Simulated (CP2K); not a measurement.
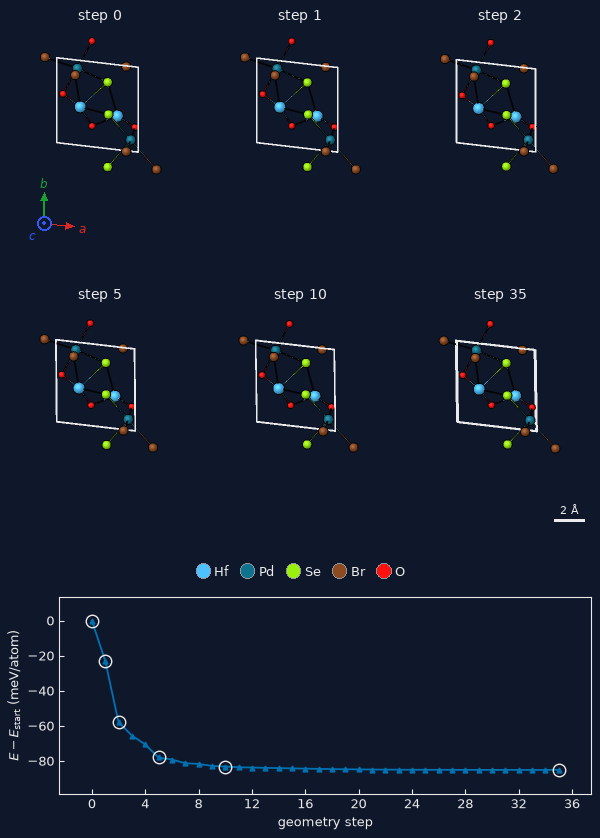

Frames of a relaxation of crystalline Hf$_{2}$Pd$_{2}$Se$_{2}$Br$_{2}$O$_{3}$ (a generated structure, set up in P1), marked on the history of the run. A ball-and-stick model of the cell of the calculation, seen along the c axis.

The run lets cell and atoms move.

These are results of Kohn-Sham DFT of a periodic cell, LDA, GTH-PADE with UZH-DZVP basis in CP2K 2026.2, not measurements.

Input
```
&GLOBAL
  PROJECT hf2pd2se2br2o3_vcrelax
  RUN_TYPE CELL_OPT
  PRINT_LEVEL LOW
&END GLOBAL
&FORCE_EVAL
  METHOD QS
  STRESS_TENSOR ANALYTICAL
  &DFT
    BASIS_SET_FILE_NAME BASIS_MOLOPT_UZH
    POTENTIAL_FILE_NAME GTH_POTENTIALS
    &MGRID
      CUTOFF 600
      REL_CUTOFF 60
      NGRIDS 4
    &END MGRID
    &QS
      METHOD GPW
      EPS_DEFAULT 1.0E-9
      EXTRAPOLATION USE_PREV_P
    &END QS
    &KPOINTS
      SCHEME MONKHORST-PACK 4 4 3
      GAMMA_CENTERED T
    &END KPOINTS
    &SCF
      SCF_GUESS ATOMIC
      EPS_SCF 1.0E-6
      MAX_SCF 100
      ADDED_MOS 40
      CHOLESKY OFF
      EPS_EIGVAL 1.0E-7
      &DIAGONALIZATION ON
        ALGORITHM STANDARD
      &END DIAGONALIZATION
      &MIXING ON
        METHOD BROYDEN_MIXING
        ALPHA 0.4
        BETA 1.5
        NBUFFER 8
      &END MIXING
      &SMEAR ON
        METHOD FERMI_DIRAC
        ELECTRONIC_TEMPERATURE 580.23
      &END SMEAR
    &END SCF
    &XC
      &XC_FUNCTIONAL
        &LDA_X
        &END LDA_X
        &LDA_C_PW
        &END LDA_C_PW
      &END XC_FUNCTIONAL
    &END XC
    &PRINT
      &KPOINTS ON
      &END KPOINTS
      &MULLIKEN ON
        &EACH
          CELL_OPT 0
        &END EACH
        ADD_LAST NUMERIC
      &END MULLIKEN
      &MO ON
        ENERGIES T
        OCCUPATION_NUMBERS T
        &EACH
          QS_SCF 0
          CELL_OPT 0
        &END EACH
        ADD_LAST NUMERIC
      &END MO
    &END PRINT
  &END DFT
  &SUBSYS
    &CELL
      A 5.7606928452 0.0000000000 0.0000000000
      B -0.5224826828 5.8471901151 0.0000000000
      C -1.4884463787 -0.8866333670 6.6503693678
      PERIODIC XYZ
    &END CELL
    &COORD
      SCALED
      Hf  0.7454000000 0.3960200000 0.3498900000
      Hf  0.2876300000 0.4532200000 0.5940100000
      Pd  0.9085400000 0.1329400000 0.8484900000
      Pd  0.2524900000 0.9032300000 0.3587400000
      Se  0.6346900000 0.4035500000 0.9371600000
      Se  0.6259700000 0.7817400000 0.5302300000
      Br  0.8527300000 0.9908900000 0.1535500000
      Br  0.2252600000 0.8208400000 0.8622300000
      O   0.9604000000 0.2892500000 0.5902600000
      O   0.4323300000 0.2452400000 0.4086400000
      O   0.0745700000 0.5830800000 0.3668200000
    &END COORD
    &KIND Hf
      BASIS_SET DZVP-MOLOPT-PBE-GTH-q12
      POTENTIAL GTH-PADE-q12
    &END KIND
    &KIND Pd
      BASIS_SET DZVP-MOLOPT-PBE-GTH-q18
      POTENTIAL GTH-PADE-q18
    &END KIND
    &KIND Se
      BASIS_SET DZVP-MOLOPT-PBE-GTH-q6
      POTENTIAL GTH-PADE-q6
    &END KIND
    &KIND Br
      BASIS_SET DZVP-MOLOPT-PBE-GTH-q7
      POTENTIAL GTH-PADE-q7
    &END KIND
    &KIND O
      BASIS_SET DZVP-MOLOPT-PBE-GTH-q6
      POTENTIAL GTH-PADE-q6
    &END KIND
    &PRINT
      &ATOMIC_COORDINATES ON
      &END ATOMIC_COORDINATES
      &CELL ON
      &END CELL
    &END PRINT
  &END SUBSYS
  &PRINT
    &FORCES ON
    &END FORCES
    &STRESS_TENSOR ON
    &END STRESS_TENSOR
  &END PRINT
&END FORCE_EVAL
&MOTION
  &CELL_OPT
    OPTIMIZER BFGS
    MAX_ITER 40
    MAX_FORCE [eV*angstrom^-1] 0.02
    RMS_FORCE [eV*angstrom^-1] 0.02
    MAX_DR 1.0E-2
    RMS_DR 1.0E-2
    EXTERNAL_PRESSURE [bar] 0.0
    PRESSURE_TOLERANCE [bar] 300
    KEEP_SPACE_GROUP T
  &END CELL_OPT
  &PRINT
    &TRAJECTORY ON
    &END TRAJECTORY
    &CELL ON
    &END CELL
    &FORCES ON
    &END FORCES
    &STRESS ON
    &END STRESS
    &RESTART OFF
    &END RESTART
    &RESTART_HISTORY OFF
    &END RESTART_HISTORY
  &END PRINT
&END MOTION
```

Command:
```bash
OMP_NUM_THREADS=1 mpirun -n 6 cp2k.psmp -i hf2pd2se2br2o3_vcrelax.inp -o hf2pd2se2br2o3_vcrelax.out
```

Question: What happens along the run?

Answer: The largest move relative to the cell is that of a Se atom, 0.11 Å along [1 2 2]. Largest moves by element: Se 0.11 Å, Hf 0.10 Å, Br 0.10 Å, O 0.09 Å, Pd 0.06 Å. Cell: a 5.761 → 5.585 Å (−3.0 %), b 5.870 → 5.616 Å (−4.3 %), c 6.872 → 6.618 Å (−3.7 %), α 96.3° → 96.5°, β 102.5° → 101.6°, γ 95.1° → 96.0°. Volume −10.6 %. Near-neighbour distances that change, for instance: Hf–Pd 3.418 → 3.138 Å, Pd–Se 2.926 → 2.679 Å, Hf–Hf 3.179 → 3.062 Å, Hf–O 2.076 → 1.960 Å. Bond angles that change, for instance: Hf–O–Pd 110.5° → 104.2°, Hf–O–Pd 119.2° → 113.5°, Br–Pd–O 100.7° → 106.3°. The space group stays P1 (No. 1). Over 35 geometry steps the energy falls by 85.1 meV per atom. The largest force component goes from 1.7 to 0.015 eV/Å. From step 0 to 1: a Hf atom moves most (0.02 Å), volume −1.2 %, energy −22.8 meV per atom. From step 1 to 2: a Hf atom moves most (0.08 Å), volume −5.5 %, energy −35.1 meV per atom. From step 2 to 5: a Hf atom moves most (0.06 Å), volume −2.5 %, energy −20.1 meV per atom. From step 5 to 10: a Br atom moves most (0.06 Å), volume −1.4 %, energy −5.2 meV per atom. From step 10 to 35: a Br atom moves most (0.07 Å), volume −0.4 %, energy −1.9 meV per atom.

```tsv
step	E − E(0), meV/atom	largest force component, eV/Å	pressure, GPa	volume, Å³/atom
0	0.00	1.6595	-10.09	20.365
1	-22.79	1.1908	-8.69	20.121
2	-57.88	1.4940	-0.42	19.021
3	-65.51	0.5928	-2.63	19.179
4	-70.58	0.3719	-2.47	19.046
5	-78.02	0.5650	-0.68	18.552
6	-79.19	0.4193	-0.32	18.466
7	-81.28	0.2273	0.37	18.298
8	-81.70	0.2600	0.30	18.296
9	-82.81	0.2675	-0.01	18.295
10	-83.23	0.1980	-0.09	18.286
11	-83.59	0.1138	-0.07	18.266
13	-83.93	0.1343	-0.01	18.244
14	-84.07	0.1143	-0.03	18.239
15	-84.22	0.1128	-0.07	18.236
17	-84.54	0.1340	-0.09	18.224
18	-84.65	0.0982	-0.04	18.215
19	-84.74	0.0888	0.03	18.208
21	-84.89	0.0887	0.07	18.203
22	-84.95	0.0701	0.04	18.207
23	-84.99	0.0596	-0.01	18.212
24	-85.02	0.0442	-0.05	18.215
26	-85.06	0.0506	-0.04	18.214
27	-85.07	0.0436	-0.01	18.210
28	-85.09	0.0336	0.01	18.207
30	-85.10	0.0269	0.02	18.205
31	-85.11	0.0293	0.01	18.206
32	-85.12	0.0318	0.01	18.206
34	-85.13	0.0154	0.00	18.206
35	-85.09	0.0154		18.206
```

Run time: the LDA cell relaxation behind this (11 atoms in its input) needed 15 min of wall time on 6 MPI ranks of AMD EPYC 7R43 (Zen 3). The host was shared with other jobs, which can slow a run.
